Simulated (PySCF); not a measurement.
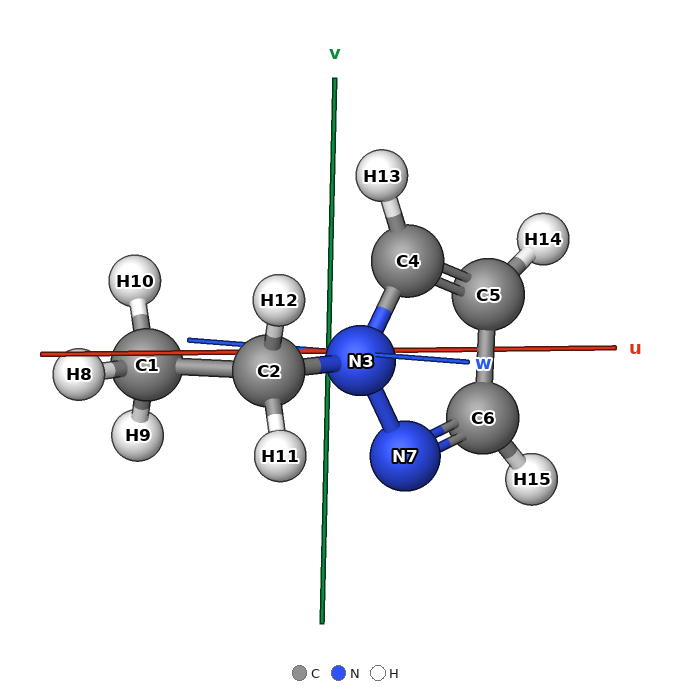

The lines u, v and w are the principal axes of the static dipole polarisability. Computed geometry: GFN2-xTB optimisation. No frequency run is at hand to confirm it as a minimum. Computed with CAM-B3LYP/def2-SVPD (PySCF 2.14.0).

Question. Along which axis is the molecule most polarisable, and along which least?

Answer. Most along u (nearly parallel to the C2–N3 bond), least along w.

Question. Give the three principal values.

Answer. u 88.2, v 70.3, w 53.4 bohr³; mean 70.6, anisotropy 30.2 bohr³.

Timing: the TDDFT CAM-B3LYP/def2-SVPD run behind this (15 atoms in its input) took 47 s of wall time on one thread (processor not recorded).
